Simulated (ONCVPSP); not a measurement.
**Sb: pseudopotential generation**

- system: antimony (Sb, Z = 51), core [Kr], reference valence 4d10 5s2 5p1 (an ion of charge +2), valence charge 15.
- method: ONCV potential, LDA (Perdew-Zunger), scalar-relativistic, made with ONCVPSP 4.0.1

**The input**
```
# ATOM AND REFERENCE CONFIGURATION
# atsym  z   nc   nv     iexc    psfile
  Sb 51.00    8    3        3      upf
#
#   n    l    f
    1    0    2.00
    2    0    2.00
    2    1    6.00
    3    0    2.00
    3    1    6.00
    3    2   10.00
    4    0    2.00
    4    1    6.00
    4    2   10.00
    5    0    2.00
    5    1    1.00
#
# PSEUDOPOTENTIAL AND OPTIMIZATION
# lmax
    2
#
#   l,   rc,      ep,       ncon, nbas, qcut
    0    1.95    0.00    4    8    3.40
    1    2.30    0.00    4    8    4.10
    2    1.25    0.00    4    9   12.70
#
# LOCAL POTENTIAL
# lloc, lpopt,  rc(5),   dvloc0
    2    5    1.25    0.00
#
# VANDERBILT-KLEINMAN-BYLANDER PROJECTORs
# l, nproj, debl
    0    3    1.70
    1    3    3.80
    2    0    0.80
#
# MODEL CORE CHARGE
# icmod, fcfact, rcfact
    2    0.65    0.85
#
# LOG DERIVATIVE ANALYSIS
# epsh1, epsh2, depsh
   -3.00    5.00    0.02
#
# OUTPUT GRID
# rlmax, drl
    6.00    0.01
#
# TEST CONFIGURATIONS
# ncnf
    4
# nvcnf
#   n    l    f
    3
    4    2   10.00
    5    0    2.00
    5    1    3.00
#
    3
    4    2   10.00
    5    0    2.00
    5    1    2.00
#
    3
    4    2   10.00
    5    0    2.00
    5    1    0.00
#
    3
    4    2   10.00
    5    0    1.00
    5    1    0.00
#
```

Hardware: 1 CPU thread, shared host.

Command:
```bash
oncvpsp.x < Sb.dat > Sb.out
```

**Output (extracts)**
```
ONCVPSP  (Optimized Norm-Conservinng Vanderbilt PSeudopotential)
scalar-relativistic version 4.0.1

#   n    l    f        energy (Ha)
    1    0    2.00    -1.1131237E+03
    2    0    2.00    -1.7000043E+02
    2    1    6.00    -1.5277836E+02
    3    0    2.00    -3.3859831E+01
    3    1    6.00    -2.8245260E+01
    3    2   10.00    -1.9651853E+01
    4    0    2.00    -6.1383245E+00
    4    1    6.00    -4.4146192E+00
    4    2   10.00    -1.9104017E+00
    5    0    2.00    -1.0958617E+00
    5    1    1.00    -7.5015743E-01

Reference configufation results
  iterations    24
  all-electron total energy (Ha)   -6.47505688D+03

Begin loop to  construct optimized pseudo wave functions
and semi-local pseudopoentials for all angular momenta

   Wellstate for l =  0  n =  7
     eigenvalue =   0.6041
     asymptotic potential =   1.1041
     half-point radius =  4.7521

   Wellstate for l =  0  n =  7
     eigenvalue =   2.3041
     asymptotic potential =   2.8041
     half-point radius =  3.0625

Calculating optimized projector #   1

 for l=   0

    Fraction of norm inside rc  0.460672
    Optimizing pswf for qcut=   3.41 a_B^-1,  ecut=   5.80 Ha
    Residual kinetic energy error=  3.75D-03 Ha

    Energy error per electron        Cutoff
         Ha          eV             Ha
         0.01000     0.27211        4.86
         0.00100     0.02721       11.92
         0.00010     0.00272       40.33
         0.00001     0.00027       47.41

Calculating optimized projector #   2

 for l=   0

    Fraction of norm inside rc  0.078266
    Optimizing pswf for qcut=   3.41 a_B^-1,  ecut=   5.80 Ha
    Residual kinetic energy error=  5.01D-03 Ha

    Energy error per electron        Cutoff
         Ha          eV             Ha
         0.01000     0.27211        5.16
         0.00100     0.02721       10.75
         0.00010     0.00272       34.92
         0.00001     0.00027       61.27

Calculating optimized projector #   3

 for l=   0

    Fraction of norm inside rc  0.071395
    Optimizing pswf for qcut=   3.41 a_B^-1,  ecut=   5.80 Ha
    Residual kinetic energy error=  6.72D-02 Ha

    Energy error per electron        Cutoff
         Ha          eV             Ha
         0.01000     0.27211       10.20
         0.00100     0.02721       26.70
         0.00010     0.00272       70.32
         0.00001     0.00027       80.69

   Wellstate for l =  1  n =  8
     eigenvalue =   3.0498
     asymptotic potential =   3.5498
     half-point radius =  4.0544

   Wellstate for l =  1  n =  9
     eigenvalue =   6.8498
     asymptotic potential =   7.3498
     half-point radius =  3.6024

Calculating optimized projector #   1

 for l=   1

    Fraction of norm inside rc  0.459755
    Optimizing pswf for qcut=   4.09 a_B^-1,  ecut=   8.38 Ha
    Residual kinetic energy error=  1.56D-04 Ha

    Energy error per electron        Cutoff
         Ha          eV             Ha
         0.01000     0.27211        3.71
         0.00100     0.02721        6.69
         0.00010     0.00272        9.84
         0.00001     0.00027       33.69

Calculating optimized projector #   2

 for l=   1

    Fraction of norm inside rc  0.096319
    Optimizing pswf for qcut=   4.09 a_B^-1,  ecut=   8.38 Ha
    Residual kinetic energy error=  9.97D-03 Ha

    Energy error per electron        Cutoff
         Ha          eV             Ha
         0.01000     0.27211        8.42
         0.00100     0.02721       16.45
         0.00010     0.00272       45.35
         0.00001     0.00027       51.91

Calculating optimized projector #   3

 for l=   1

    Fraction of norm inside rc  0.081938
    Optimizing pswf for qcut=   4.09 a_B^-1,  ecut=   8.38 Ha
    Residual kinetic energy error=  1.45D-01 Ha

    Energy error per electron        Cutoff
         Ha          eV             Ha
         0.01000     0.27211       17.38
         0.00100     0.02721       32.86
         0.00010     0.00272       53.11
         0.00001     0.00027       58.71

Calculating optimized projector #   1

 for l=   2

    Fraction of norm inside rc  0.749901
    Optimizing pswf for qcut=  12.71 a_B^-1,  ecut=  80.71 Ha
    Residual kinetic energy error=  6.16D-08 Ha

    Energy error per electron        Cutoff
         Ha          eV             Ha
         0.01000     0.27211       39.60
         0.00100     0.02721       50.39
         0.00010     0.00272       59.65
         0.00001     0.00027       67.31

Construct Vanderbilt / Kleinmman-Bylander projectors

B matrix Hermiticity error, ll=   0
   1   2   -1.0722E-04
   1   3   -2.3678E-04
   2   3   -7.0485E-05

  Orthonormal projector coefficients  2.9678E+01  7.6438E+00  1.0263E+00

B matrix Hermiticity error, ll=   1
   1   2    1.7455E-04
   1   3   -1.9616E-04
   2   3    1.9451E-04

  Orthonormal projector coefficients  1.3531E+01  3.3357E+00  6.0232E-01

Model core correction analysis
  based on d2Exc/dn_idn_j

d2excae - all-electron derivatives

   -2.292450D-02   -7.895812D-03   -4.987475D-03
   -7.895128D-03   -2.866397D-02   -2.733235D-02
   -4.987242D-03   -2.732820D-02   -3.113526D-02

d2excps - pseudofunction derivatives with no core correction

   -3.821299D-02   -9.879540D-03   -5.918213D-03
   -9.879038D-03   -3.012171D-02   -2.839016D-02
   -5.917594D-03   -2.838559D-02   -3.183340D-02

rms 2nd derivative error    5.251353E-03

amplitude prefactor, scale prefactor
    4.7358    1.4369

d2excps - pseudofunction derivatives with core correction

   -2.461891D-02   -8.573464D-03   -5.292690D-03
   -8.572820D-03   -2.959871D-02   -2.811033D-02
   -5.292236D-03   -2.810597D-02   -3.168014D-02

rms 2nd derivative error    8.404042E-04

Pseudoatom total energy  -80.785145

Diagnostic tests using Vanderbilt-Kleinman-Bylander pseudopotentials
  1 or more projectors used as specified by nproj input data

   l    rcore       rmatch      e in        delta e   norm test  slope test

   0   1.9556021   2.0149784  -1.0958617  -0.0000033   1.0000516   1.0000742
   0   1.9556021   2.0149784   0.6041383   0.0000004   1.0002351   1.0002351
   0   1.9556021   2.0149784   2.3041383   0.0000324   1.0002991   1.0002991

   1   2.3121923   2.3823955  -0.7501574  -0.0000011   1.0000338   1.0000500
   1   2.3121923   2.3823955   3.0498426   0.0000763   1.0001966   1.0001966
   1   2.3121923   2.3823955   6.8498426   0.0000238   1.0002813   1.0002813

   2   1.2561165   1.2942549  -1.9104017  -0.0000145   0.9999954   1.0000242

 Testing for bound ghosts
   n   l    E NL Schr. Eq   E Basis Diag.   E Cutoff

       0                       -1.759531     90.83  WARNING - GHOST(-)
   1   0       -1.095865       -1.095371     90.83

   2   1       -0.750159       -0.749677     73.68

 Testing for highly-localized positive-energy ghosts
       l    <radius>/rc     E Basis Diag.   E Cutoff

       0        0.968888        7.398273     90.83  WARNING - GHOST(+)

       0        0.780249       45.182573     90.83  WARNING - GHOST(+)

       0        0.825485       74.923521     90.83  WARNING - GHOST(+)

       1        0.248933        4.662169     73.68  WARNING - GHOST(+)

Test configuration 0

   n   l     f        eae           eps        diff
   1   0  2.0000-1113.12366653
   2   0  2.0000 -170.00043269
   2   1  6.0000 -152.77835527
   3   0  2.0000  -33.85983061
   3   1  6.0000  -28.24525998
   3   2 10.0000  -19.65185281
   4   0  2.0000   -6.13832446
   4   1  6.0000   -4.41461924
   4   2 10.0000   -1.91040170   -1.91041618   -1.45D-05
   5   0  2.0000   -1.09586169   -1.09586504   -3.35D-06
   5   1  1.0000   -0.75015743   -0.75015850   -1.07D-06

    Total energies and differences
      AE_ref= -6.47505688D+03  AE_tst= -6.47505688D+03  dif=  0.00D+00
      PS_ref= -8.07851451D+01  PS_tst= -8.07851451D+01  dif=  1.42D-14
      PSP excitation error= -1.42D-14

Test configuration 1

   n   l     f        eae           eps        diff
   1   0  2.0000-1112.43258934
   2   0  2.0000 -169.31423284
   2   1  6.0000 -152.09155593
   3   0  2.0000  -33.17519483
   3   1  6.0000  -27.56057328
   3   2 10.0000  -18.96726443
   4   0  2.0000   -5.45692586
   4   1  6.0000   -3.73374701
   4   2 10.0000   -1.23301286   -1.23735359   -4.34D-03
   5   0  2.0000   -0.48100061   -0.48116912   -1.69D-04
   5   1  3.0000   -0.18369686   -0.18374905   -5.22D-05

    Total energies and differences
      AE_ref= -6.47505688D+03  AE_tst= -6.47596732D+03  dif= -9.10D-01
      PS_ref= -8.07851451D+01  PS_tst= -8.16959104D+01  dif= -9.11D-01
      PSP excitation error=  3.33D-04

Test configuration 2

   n   l     f        eae           eps        diff
   1   0  2.0000-1112.75085451
   2   0  2.0000 -169.63084965
   2   1  6.0000 -152.40838122
   3   0  2.0000  -33.49131805
   3   1  6.0000  -27.87671481
   3   2 10.0000  -19.28336604
   4   0  2.0000   -5.77209502
   4   1  6.0000   -4.04876912
   4   2 10.0000   -1.54689081   -1.54964357   -2.75D-03
   5   0  2.0000   -0.77015256   -0.77028953   -1.37D-04
   5   1  2.0000   -0.44959301   -0.44965710   -6.41D-05

    Total energies and differences
      AE_ref= -6.47505688D+03  AE_tst= -6.47565418D+03  dif= -5.97D-01
      PS_ref= -8.07851451D+01  PS_tst= -8.13826349D+01  dif= -5.97D-01
      PSP excitation error=  1.94D-04

Test configuration 3

   n   l     f        eae           eps        diff
   1   0  2.0000-1113.54145081
   2   0  2.0000 -170.41320409
   2   1  6.0000 -153.19172305
   3   0  2.0000  -34.27083272
   3   1  6.0000  -28.65631083
   3   2 10.0000  -20.06283149
   4   0  2.0000   -6.54542680
   4   1  6.0000   -4.82104911
   4   2 10.0000   -2.31312309   -2.30919464    3.93D-03
   5   0  2.0000   -1.44784831   -1.44754836    3.00D-04

    Total energies and differences
      AE_ref= -6.47505688D+03  AE_tst= -6.47414604D+03  dif=  9.11D-01
      PS_ref= -8.07851451D+01  PS_tst= -7.98741552D+01  dif=  9.11D-01
      PSP excitation error= -1.50D-04

Test configuration 4

   n   l     f        eae           eps        diff
   1   0  2.0000-1114.04858260
   2   0  2.0000 -170.91291992
   2   1  6.0000 -153.69194755
   3   0  2.0000  -34.76899010
   3   1  6.0000  -29.15446734
   3   2 10.0000  -20.56083059
   4   0  2.0000   -7.03705547
   4   1  6.0000   -5.31117299
   4   2 10.0000   -2.79571046   -2.78793454    7.78D-03
   5   0  1.0000   -1.84899603   -1.84811035    8.86D-04

    Total energies and differences
      AE_ref= -6.47505688D+03  AE_tst= -6.47249909D+03  dif=  2.56D+00
      PS_ref= -8.07851451D+01  PS_tst= -7.82274424D+01  dif=  2.56D+00
      PSP excitation error=  8.66D-05
```

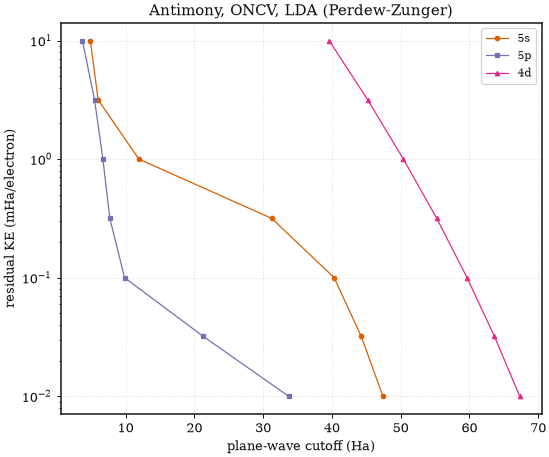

*Residual kinetic energy of the pseudo-waves (the first of each channel, and further valence shells) beyond the plane-wave cutoff, as the generator prints it.*

- Cutoffs for 1 mHa per electron: 4d: 50 Ha; 5s: 12 Ha; 5p: 6.7 Ha.
- Hardest wave at 1 mHa per electron: 4d, with rc = 1.25 bohr and qcut = 12.7 1/bohr. The optimisation minimises, but can't always remove, the kinetic energy above qcut²/2 = 80.6 Ha, and a larger rc would as a rule soften the wave at some cost in transferability.
- Cutoffs for the occupied states: 50 Ha for 1 mHa and 60 Ha for 0.1 mHa per electron. The first is set by 4d. The potential isn't sound: its ghost test gives GHOST(-) flagged for s at -47.9 eV; GHOST(+) flagged for s at 201.3 eV, p at 126.9 eV (flags above 300 eV left out).

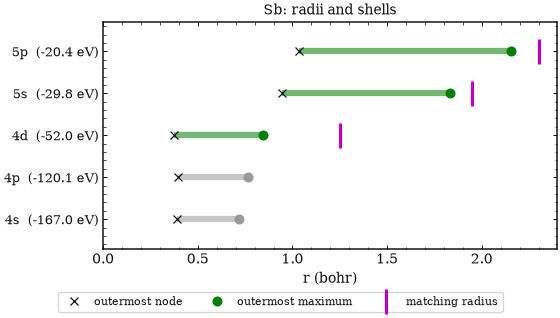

*Outer shells of the all-electron reference atom: each bar runs from the outermost node (or the nucleus) to the outermost maximum of u(r); the tick is the radius chosen for the pseudo-wave. Shells without a tick have no pseudo-wave of their own. Levels, nodes and maxima are from ld1.x, scalar-relativistic.*

- Radii against the shells: 4d: 1.25 bohr, outside the maximum; 5s: 1.95 bohr, outside the maximum; 5p: 2.30 bohr, outside the maximum.

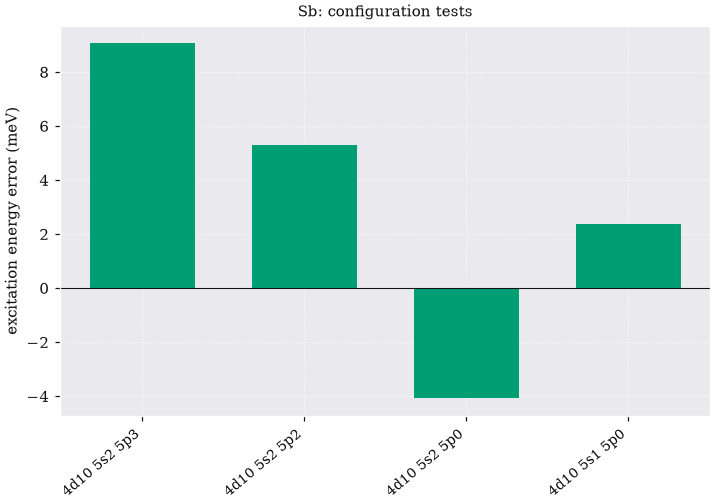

*Errors, all-electron minus pseudo, of the energies of valence configurations relative to the unpolarised reference 4d10 5s2 5p1.*

- Worst configuration: 4d10 5s2 5p3 (neutral): the error is +9.1 meV on an all-electron energy of -24.77 eV relative to the reference, or 0.037 %.
- Configurations within 10 meV and within 50 meV: 4 and 4 of 4.
- Errors in meV: 4d10 5s2 5p3: +9.1; 4d10 5s2 5p2: +5.3; 4d10 5s2 5p0: -4.1; 4d10 5s1 5p0: +2.4.

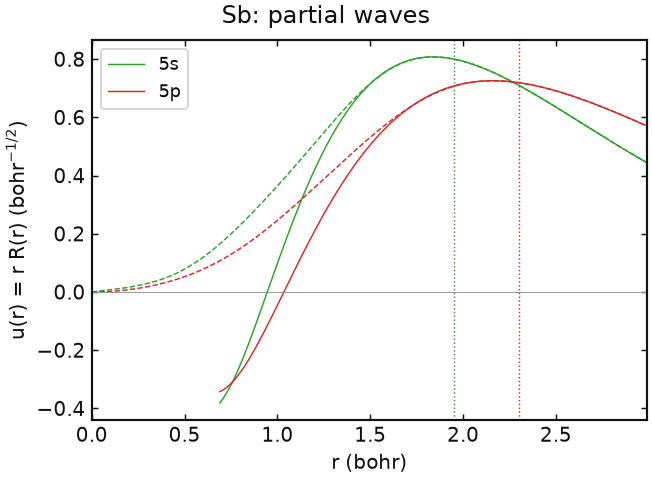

*Partial waves u(r) = r R(r), all-electron (solid) and pseudo (dashed). Dotted lines mark the matching radii. The innermost oscillations of some all-electron curves aren't drawn.*

Pseudo-waves: 5s has no node; 5p has no node.

**Key numbers**

- outcome: generated, with a ghost state
- cutoffs needed: 50 Ha and 60 Ha (the cutoffs at which the residual kinetic energy of the hardest occupied pseudo-wave falls to 1 and 0.1 mHa per electron)
- ghost test: GHOST(-) flagged for s at -47.9 eV; GHOST(+) flagged for s at 201.3 eV, p at 126.9 eV (flags above 300 eV left out)
- largest excitation error: +9.1 meV (all-electron minus pseudo) for 4d10 5s2 5p3, out of 4 test configurations
- rms error of d²Exc/dni dnj: 5.25 mHa without and 0.84 mHa with the model core
- range over which the phases arctan(r R′/R) at the test radius agree within 0.05 rad (a looser test near the poles than one of phase shifts): p: up to about 4.6 Ha; d: up to about 4.5 Ha; s: not judged, the stored energies step over a narrow level; f: not judged, local potential alone
- wall time: 4.8 s

**Remarks**

The potential has a bound ghost state, so it can't be used as it stands.
